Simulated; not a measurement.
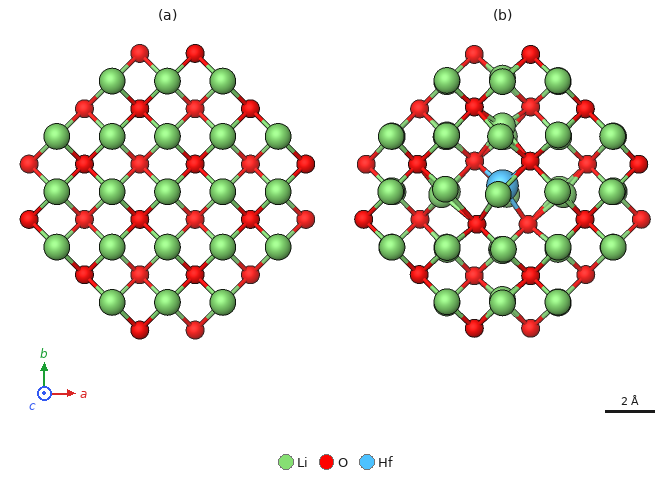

Left: perfect Li₂O. Right: the same region with one point defect, after relaxing the atoms in a supercell of 96 sites. The picture is a ball-and-stick view of the atoms within 6.0 Å of one point, in a slice 5.0 Å thick across the line of sight, seen along the c axis.

Computed with DFT, PBEsol, PAW, plane waves. Set-up: plane-wave cutoff 420 eV; k-point mesh 1 × 1 × 1; mesh shifted by (0.25, 0.25, 0.25); no spin polarisation. Fermi-Dirac smearing of 0.01 eV. A uniform background neutralises the charged cell. The axes drawn are those of the host's conventional cell.

What kind of defect was made?

A lithium atom is replaced by hafnium.

The charge state of the cell is +1.

What does the relaxation do around it?

In the host the Li atom has 4 O at 1.98 Å, 6 Li at 2.29 Å; the Hf atom ends with 4 O at 1.93 to 2.20 Å. Of the host's atoms, a lithium atom moves furthest from its site, by 0.44 Å. The Hf atom itself moves 0.25 Å from where it was put.

Limits of the set-up: the cell is charged, on a uniform background, and energies carry no finite-size correction.

Run time: a run of the PBEsol relaxation behind this (96 atoms in its input) took 1.7 min of wall time on 7 threads of Arm Neoverse V2. Launch command: `dft run in.yaml --threads 7 --pin off --max-ram 13300MiB --runs-dir r --events-out ev --progress --plain`. The machine was shared with other jobs. The program was a development build.
